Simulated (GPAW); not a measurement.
**Calculation of the molecule and its ions, with input and output: CH$_{4}$BClO**

System: CH$_{4}$BClO, SMILES CB(O)Cl.
Method: LDA (PW92)/sz(dzp), scalar-relativistic datasets (GPAW 26.7.0).

The geometry comes from this level: GFN2-xTB.

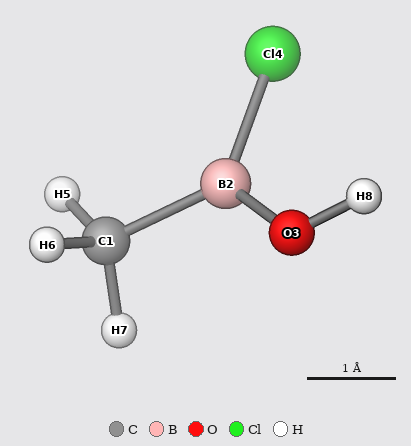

**Figure 1.** The input geometry (ball-and-stick view, seen at a tilt; atoms are numbered from 1 in the order of the input).

### Input file (CH4BClO_ipea.py)
```python
import numpy as np
from ase import Atoms
from ase.units import Bohr
from gpaw import GPAW

# Structure
positions_bohr = np.array(
              [[ -0.461301,   1.910834,   0.222024],
               [  0.112873,  -0.964724,  -0.371426],
               [  1.297089,  -2.398629,   1.312339],
               [ -0.810881,  -2.296074,  -3.273516],
               [ -1.508682,   2.847591,  -1.273486],
               [  1.289322,   2.947463,   0.515083],
               [ -1.538766,   2.087883,   1.963671],
               [  1.620383,  -4.134343,   0.905292]])
atoms = Atoms(["C", "B", "O", "Cl", "H", "H", "H", "H"], positions=positions_bohr * Bohr)
atoms.center(vacuum=4.5)

energies = {}
for name, charge, unpaired in [("neutral", 0, 0), ("oxidised", 1, 1)]:
    atoms.set_initial_magnetic_moments([unpaired / len(atoms)] * len(atoms))
    calc = GPAW(mode="lcao",
                basis="sz(dzp)",
                h=0.25,
                xc="LDA",
                charge=charge,
                occupations={"name": "fermi-dirac", "width": 0.0, "fixmagmom": unpaired > 0},
                maxiter=100,
                symmetry="off",
                txt=f'{name}.txt')
    atoms.calc = calc
    energies[name] = atoms.get_potential_energy()
    print(f'{name:10} {energies[name]:12.5f} eV')

ip = energies["oxidised"] - energies["neutral"]
print(f"Vertical IP = {ip:.3f} eV")
```

Command:
```bash
python CH4BClO_ipea.py
```

### Log
```
neutral       -34.11738 eV
oxidised      -22.00457 eV
Vertical IP = 12.113 eV
```

### Results in brief

```csv
quantity,value
outcome,converged
ionisation energy,12.11 eV
hardware,"1 thread of Arm Neoverse V2, 112 GiB of memory available, shared host"
wall time,15 s
peak memory,0.47 GiB
```

### Notes

On so coarse a grid the energy depends on the position of the molecule, which gives spurious forces.
